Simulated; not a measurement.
**Si2Ni: relaxing cell and atoms**

Aim: for Si2Ni, 4 runs in a chain (relaxing cell and atoms).

Program: an electronic-structure code. Level of theory: DFT PBE, scalar-relativistic, plane waves, PAW. These are calculated values, not measurements.

**1. Starting point**

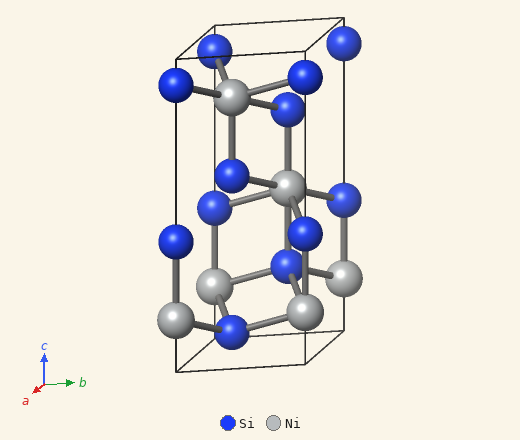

The starting structure, seen slightly off an axis (silicon blue, nickel light grey). Atoms on the faces are drawn again on the opposite ones.

Structure file:

```cif
data_structure
_symmetry_space_group_name_H-M 'Fm-3m'
_symmetry_Int_Tables_number 225
_cell_length_a 5.4060
_cell_length_b 5.4060
_cell_length_c 5.4060
_cell_angle_alpha 90.000
_cell_angle_beta 90.000
_cell_angle_gamma 90.000
_cell_volume 157.99
loop_
_atom_site_label
_atom_site_type_symbol
_atom_site_symmetry_multiplicity
_atom_site_Wyckoff_symbol
_atom_site_fract_x
_atom_site_fract_y
_atom_site_fract_z
_atom_site_occupancy
Si1 Si 8 c 0.75000 0.25000 0.75000 1
Ni1 Ni 4 b 0.50000 0.50000 0.50000 1
```

**2. Relaxing cell and atoms: Si2Ni, no spin**

Contents of input.yaml:

```yaml
crystal:
  lattice:
    - [3.8226192591, 0.0, 0.0]
    - [-1.9113096295, 3.3104853874, 0.0]
    - [0.0, 0.0, 9.3634666657]
  atoms:
    - { symbol: Si, position: [0.6666666667, 0.3333333333, 0.0833333333] }
    - { symbol: Ni, position: [0.0, 0.0, 0.1666666667] }
    - { symbol: Si, position: [0.3333333333, 0.6666666667, 0.25] }
    - { symbol: Si, position: [0.0, 0.0, 0.4166666667] }
    - { symbol: Ni, position: [0.3333333333, 0.6666666667, 0.5] }
    - { symbol: Si, position: [0.6666666667, 0.3333333333, 0.5833333333] }
    - { symbol: Si, position: [0.3333333333, 0.6666666667, 0.75] }
    - { symbol: Ni, position: [0.6666666667, 0.3333333333, 0.8333333333] }
    - { symbol: Si, position: [0.0, 0.0, 0.9166666667] }
scf:
  occupations: { method: methfessel_paxton, width: 0.1 }
output:
  forces: true
  stress: true
  eigenvalues: true
  write_density: true
  write_potential: true
  elf: true
  volumetric_format: npy
kpoints:
  mp_grid: { grid: [18, 18, 6] }
hamiltonian:
  xc: pbe
relax:
  f_tol: 0.005
  adjacent_minimum: "off"
  cell: { stress_tol: 0.03 }
```

On the command line:

```
$ dft run input.yaml --threads 4 --pin off --max-ram 10240MiB --backend cpu --events-out ev --progress --plain --runs-dir out
```

Log:

```text
Warning: RAYON_NUM_THREADS=4 ignored (pool sized by the plan → 4); use --threads N
Engine: dft, x86_64-unknown-linux-gnu
Pseudopotentials: kind: paw
Pseudopotential: Si, paw, valence charge 4, recommended cutoff 420 eV (normal), Si.paw
Pseudopotential: Ni, paw, valence charge 18, recommended cutoff 420 eV (normal), Ni.paw
Functional definition: PBE
  parameter kappa = 0.804
  parameter beta = 0.06672455060314922
  exchange = pbe_x(kappa = kappa, mu = beta*pi^2/3)
  correlation = pbe_c(beta = beta)
Crystal: 9 atoms, lattice volume = 118.492 Å³
Basis set: ecut = 420 eV, 2287 PW (Γ), exchange–correlation on 54×54×128 points (8 copies of the dense FFT grid, shifted against one another)
Bands: 48, of which v1, the nominal top of the filled ones, is band 39 counted from 1 (38 counted from 0)
Symmetry: 36 space group operations
Space group: Fm-3m (ITA 225), of the structure as read, at distance tolerance 4.9e-5 Å
k-points: 202 of 1944
Non-local potential: Si, projectors of the file, l = 0: 2, l = 1: 2, l = 2: 2
Non-local potential: Ni, projectors of the file, l = 0: 3, l = 1: 2, l = 2: 3, l = 3: 1
PAW form: soft (Blöchl's): semilocal exchange-correlation on the pseudo side does not see the compensation charge
PAW one-centre angular grid: Si, 110 points (default); XC on 64 Gauss nodes
PAW one-centre angular grid: Ni, 590 points (default); XC on 64 Gauss nodes
Initial density: superposition of atomic densities (neutral atoms: chi_scale 0, normalization atom), corrected by the library's trained network
Initial wavefunctions: pseudopotential atomic-orbital guess
Functional: x = pbe(κ = 0.804, μ = 0.2195149727645171), c = pbe(β = 0.06672455060314922)
SCF iter   1: F=—  HF=-21337.197123 eV  |F-HF|=—  |Δ(HF+E_count)|=         —  Δρ=9.92e-3  dr2=8.39e-2  ethr=1.77e-3  ⟨swp⟩=7.9  Hψ=42017  notcnv=0  defer=5
preconditioner: auto → Kerker (q_TF=auto, 2.545 Å⁻¹)  [metal: Δε(μ)=0.009 eV  Ē_g=7.421 eV  σ=0.100 eV  W_gap=0.08  n_scr=36 (ndim 8)  ℏωp=25.1 eV  f_vac=0.000  D(μ)=2.54/eV (n_scr^D=10)]
SCF iter   2: F=—  HF=-21337.189333 eV  |F-HF|=—  |Δ(HF+E_count)|=   7.79e-3  S|Δr|=    0.00e0  Δρ=4.06e-3  dr2=1.70e-2  ethr=1.08e-4  ⟨swp⟩=2.0  Hψ=12367  notcnv=0  defer=47
SCF iter   3: F=—  HF=-21337.187601 eV  |F-HF|=—  |Δ(HF+E_count)|=   1.73e-3  S|Δr|=    0.00e0  Δρ=5.80e-4  dr2=3.08e-4  ethr=2.18e-5  ⟨swp⟩=2.0  Hψ=11750  notcnv=0  defer=47
SCF iter   4: F=—  HF=-21337.187745 eV  |F-HF|=—  |Δ(HF+E_count)|=   1.45e-4  S|Δr|=    0.00e0  Δρ=2.23e-4  dr2=8.80e-5  ethr=3.94e-7  ⟨swp⟩=2.0  Hψ=16610  notcnv=0  defer=47
SCF iter   5: F=—  HF=-21337.187744 eV  |F-HF|=—  |Δ(HF+E_count)|=   1.03e-6  S|Δr|=    0.00e0  Δρ=2.44e-4  dr2=5.23e-5  ethr=1.13e-7  ⟨swp⟩=2.0  Hψ=14629  notcnv=0  defer=47
SCF iter   6: F=—  HF=-21337.187746 eV  |F-HF|=—  |Δ(HF+E_count)|=   1.56e-6  S|Δr|=    0.00e0  Δρ=7.62e-5  dr2=5.94e-6  ethr=6.71e-8  ⟨swp⟩=2.0  Hψ=12897  notcnv=0  defer=47
SCF iter   7: F=—  HF=-21337.187748 eV  |F-HF|=—  |Δ(HF+E_count)|=   1.74e-6  S|Δr|=    0.00e0  Δρ=1.55e-5  dr2=3.00e-7  ethr=7.62e-9  ⟨swp⟩=2.1  Hψ=13016  notcnv=0  defer=47
SCF iter   8: F=-21337.187748 eV  HF=-21337.187748 eV  |F-HF|=3.40e-9  |Δ(HF+E_count)|=   1.77e-7  S|Δr|=    0.00e0  Δρ=2.86e-6  dr2=1.05e-8  ethr=1.28e-10  ⟨swp⟩=13.9  Hψ=71076  notcnv=0
SCF 1 converged in 8 iterations: F = -21337.187748 eV  dr2 = 1.05e-8
relax step   1: F+E_penalty+E_count = -21337.18774793 eV  Δ(F+E_penalty+E_count) = +0.000e0 eV  max|allowed force component| = 1.521e-3 eV/Å  Δτ_max = 0.0000 Å  P = +3.359 GPa  Ω = 118.492 Å³  (8 SCF iters, dr2 threshold 1.00e-7 eV, accepted)
[... 12 lines left out ...]
relax step   2: F+E_penalty+E_count = -21337.20878259 eV  Δ(F+E_penalty+E_count) = -2.103e-2 eV  max|allowed force component| = 1.771e-3 eV/Å  Δτ_max = 0.0001 Å  P = +1.470 GPa  Ω = 119.921 Å³  energy of the carried Pulay correction = -4.136e-4 eV  (6 SCF iters, dr2 threshold 9.00e-7 eV, accepted)
[... 11 lines left out ...]
relax step   3: F+E_penalty+E_count = -21337.21382028 eV  Δ(F+E_penalty+E_count) = -5.038e-3 eV  max|allowed force component| = 8.575e-5 eV/Å  Δτ_max = 0.0001 Å  P = +0.053 GPa  Ω = 121.057 Å³  energy of the carried Pulay correction = -7.388e-4 eV  (6 SCF iters, dr2 threshold 9.00e-7 eV, accepted)
[... 9 lines left out ...]
relax step   4: F+E_penalty+E_count = -21337.21381554 eV  Δ(F+E_penalty+E_count) = +4.735e-6 eV  max|allowed force component| = 1.618e-4 eV/Å  Δτ_max = 0.0000 Å  P = +0.001 GPa  Ω = 121.100 Å³  energy of the carried Pulay correction = -7.510e-4 eV  (5 SCF iters, dr2 threshold 9.24e-9 eV, accepted)
[... 11 lines left out ...]
relax step   5: F+E_penalty+E_count = -21337.21458940 eV  Δ(F+E_penalty+E_count) = -7.739e-4 eV  max|allowed force component| = 1.632e-4 eV/Å  Δτ_max = 0.0000 Å  P = +0.005 GPa  Ω = 121.100 Å³  stress off target by 6.10e-3 GPa  SCF on the basis re-selected at this cell (its energy is not comparable with the rows above)  (7 SCF iters)
basis re-selected at this cell: Δ(F+E_penalty+E_count) = -7.739e-4 eV, ΔP = +0.004 GPa vs the last step (what re-selecting the basis moved, of the pressure what is left beyond the Pulay correction that the steps carried, after the strain that the cell walked since its last selection, with what the two solves' SCF thresholds leave and, on support functions, any second-order correction that the steps lacked; it is no measure of the basis error at this ecutwfc). This SCF's stress stands 6.10e-3 GPa from its target on what of the cell is left free (relax.cell.stress_tol is 3.00e-2 GPa) and its largest allowed force component is 1.63e-4 eV/Å (relax.f_tol is 5.00e-3 eV/Å): within both
SCF converged after 7 iterations
Stability not checked: this state was not tested for a lower state beside it, because cold or Methfessel-Paxton smearing, or corrected tetrahedra, fill the levels in a way that the test cannot read (fill_not_monotonic; see scf.lower_state_search)
Free energy (F): -21337.214589 eV
Harris-Foulkes:  -21337.214589 eV  (|F-HF|=3.64e-12)
Internal energy: -21337.214507 eV  (E = F + TS)
E sigma→0 (E₀):  -21337.214569 eV
Entropy (-TS):   -0.000082 eV (-0.009 meV/atom)
Fermi energy:    12.887318 eV
Step filling:    the computed levels leave a gap of 0.0000 eV = 0.0 smearing widths at the electron count; against every level under it full and every level over it empty, smearing changes F+E_penalty+E_count by -0.308 meV and its σ→0 estimate by -0.288 meV
--- Per-component energies (eV) ---
  E_band       = -1053.862793
  E_kinetic    = 1107.665286
  E_local      = -14803.392331  (includes V_loc(G=0)·N_el)
  E_nonlocal   = 2038.926007
  E_hartree    = 6399.105629
  E_xc         = -596.427730
  E_vxc        = -623.594537  (∫ρ·V_xc dr)
  E_paw        = -7954.373356  (= ΣΔE_a)
  E_vpaw       = -1571.679958  (= ΣTr[D̂ρ^β])
  E_aug_tail   = 0.001719  (compensation charges beyond the density's cutoff)
  E_ewald      = -7528.719731
  E_smearing   = -0.000082  (= −TS)
  E_closure    = -0.000000  (closes the sum)
  Σ components = -21337.214589   (vs F -21337.214589, Δ=0.00e0)
--- Forces (eV/Å), atoms counted from 1 ---
  atom   1  Si     0.00000000     0.00000000    -0.00016317
  atom   2  Ni     0.00000000     0.00000000    -0.00000000
  atom   3  Si    -0.00000000    -0.00000000     0.00016317
  atom   4  Si     0.00000000     0.00000000    -0.00016317
  atom   5  Ni     0.00000000     0.00000000     0.00000000
  atom   6  Si    -0.00000000    -0.00000000     0.00016317
  atom   7  Si     0.00000000     0.00000000    -0.00016317
  atom   8  Ni     0.00000000    -0.00000000     0.00000000
  atom   9  Si    -0.00000000    -0.00000000     0.00016317
  max |Σ_I F_I| component: 2.47e-17 eV/Å
--- Stress (GPa, compression-positive) ---
        0.004812       0.000000      -0.000000
        0.000000       0.004812       0.000000
       -0.000000       0.000000       0.006102
  P = ⅓ Tr σ = 0.0052 GPa (0.052 kbar)
--- Band table (eV; the first three rows and the last of 202) ---
  k-point 0: bands = ["-91.6302", "-91.6302", "-91.6302", "-52.0257", "-52.0257", "-52.0254", "-52.0254", "-52.0254", "-52.0254", "-52.0253", "-52.0253", "-52.0251", "-0.7634", "0.8197", "0.8197", "5.0127", "5.0127", "7.8317", "7.8339", "7.8339", "8.1803", "8.1803", "8.1803", "8.1803", "9.4910", "9.4910", "9.4910", "9.4910", "9.5160", "9.5160", "9.8153", "9.8153", "12.1874", "12.1874", "12.1874", "12.1874", "12.4286", "14.2757", "14.2757", "14.5900", "14.5965", "14.5965", "14.9907", "14.9907", "14.9907", "14.9907", "15.1872", "15.1970"]
[... 3 lines left out ...]
--- Relaxed structure (4 steps of the walk, 4 accepted, 1 SCFs on fresh bases) ---
  F+E_penalty+E_count = -21337.21458940 eV   max|allowed force component| = 1.632e-4 eV/Å   (the final SCF, on the basis selected at the relaxed cell)
  cell:  # Å, volume = 121.0997 Å³
    - [3.8496190119441462, -2.9071497310478997e-11, -1.0457058590206199e-18]
    - [-1.9248095059468966, 3.333867859249717, -1.0457058590479708e-18]
    - [-2.5614457756551423e-18, -4.436554224267376e-18, 9.435759762973872]
  atoms:
    - { symbol: Si, position: [0.6666666666666666, 0.3333333333333333, 0.08331123620273297] }
    - { symbol: Ni, position: [-9.62964972193618e-35, 4.81482486096809e-35, 0.16666666666666669] }
    - { symbol: Si, position: [0.33333333333333337, 0.6666666666666666, 0.2500220971306004] }
    - { symbol: Si, position: [2.0030900919405198e-21, 2.0030900919586235e-21, 0.4166445695360664] }
    - { symbol: Ni, position: [0.33333333333333337, 0.6666666666666666, 0.5000000000000001] }
    - { symbol: Si, position: [0.6666666666666666, 0.3333333333333333, 0.5833554304639337] }
    - { symbol: Si, position: [0.33333333333333337, 0.6666666666666666, 0.7499779028693998] }
    - { symbol: Ni, position: [0.6666666666666666, 0.3333333333333333, 0.8333333333333335] }
    - { symbol: Si, position: [-2.0030900919407124e-21, -2.0030900919586235e-21, 0.9166887637972672] }
```

Run time: 1.9 min. Hardware: 4 threads of Intel Xeon Platinum 8259CL at 2.50GHz (Skylake/Cascade Lake), shared host; peak memory 1.2 GiB.

Relaxation path:

```
step  energy from step 1 (eV/cell)  largest force component (eV/Å)  pressure (GPa)  volume (Å³)
   1                        0.0000                          0.0015            3.36       118.49
   2                       -0.0210                          0.0018            1.47       119.92
   3                       -0.0261                          0.0001            0.05       121.06
   4                       -0.0261                          0.0002            0.00       121.10
   5                       -0.0268                          0.0002            0.01       121.10
```

Step 1 is the start. Step 5 repeats the geometry before it on a plane-wave basis chosen anew for that cell, so its energy need not be comparable with the rows above.

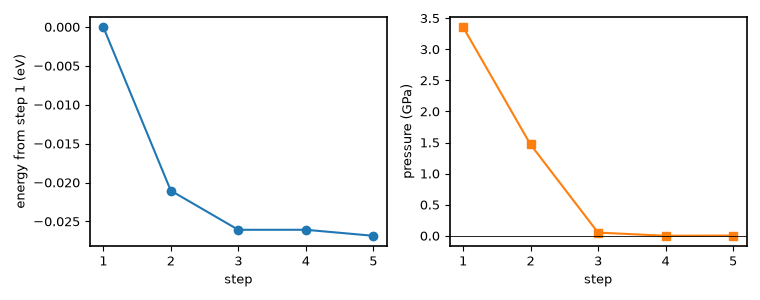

Energy and pressure along the relaxation.

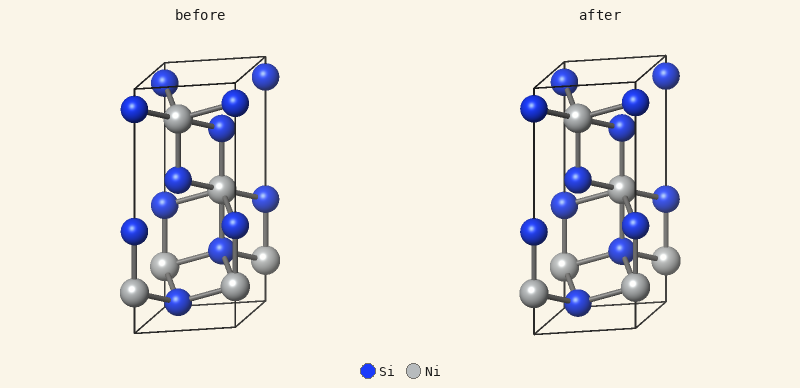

Before and after, at one scale. The change is too small to see at this scale.

|  | before | after | change |
| --- | --- | --- | --- |
| a (Å) | 3.823 | 3.850 | +0.7 % |
| b (Å) | 3.823 | 3.850 | +0.7 % |
| c (Å) | 9.363 | 9.436 | +0.8 % |
| volume (Å³/atom) | 13.17 | 13.46 | +2.2 % |
| shortest distance (Å) | 2.341 | 2.358 | +0.7 % |
| space group (0.01 Å) | Fm-3m | Fm-3m | same |

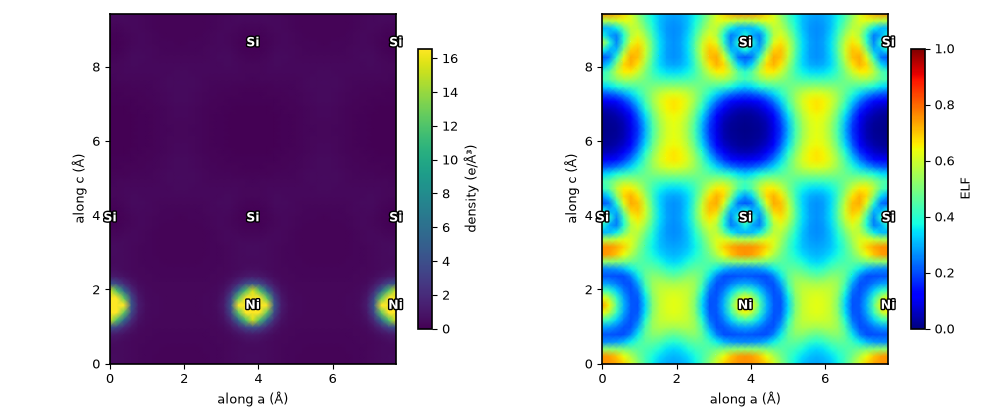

Density (left) and ELF (right) in a lattice plane of the grid's cell (edges 3.85 and 9.44 Å, at 0.000 of the third edge), which holds Ni and Si. Only atoms in the plane are labelled; the density scale stops at 16.58 e/Å³. Both are smooth fields of the valence electrons: close to the nuclei they are not physical.

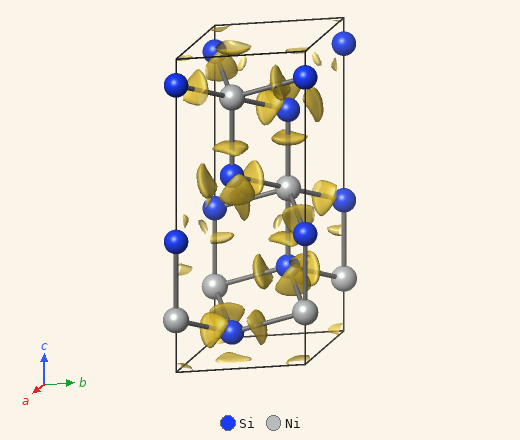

Surface of ELF = 0.71, drawn in one cell.

Maxima of ELF outside the ion cores: 0.77 on the Si–Ni line, 0.9 Å from Si.

(Part 1 of 4 ends here.)
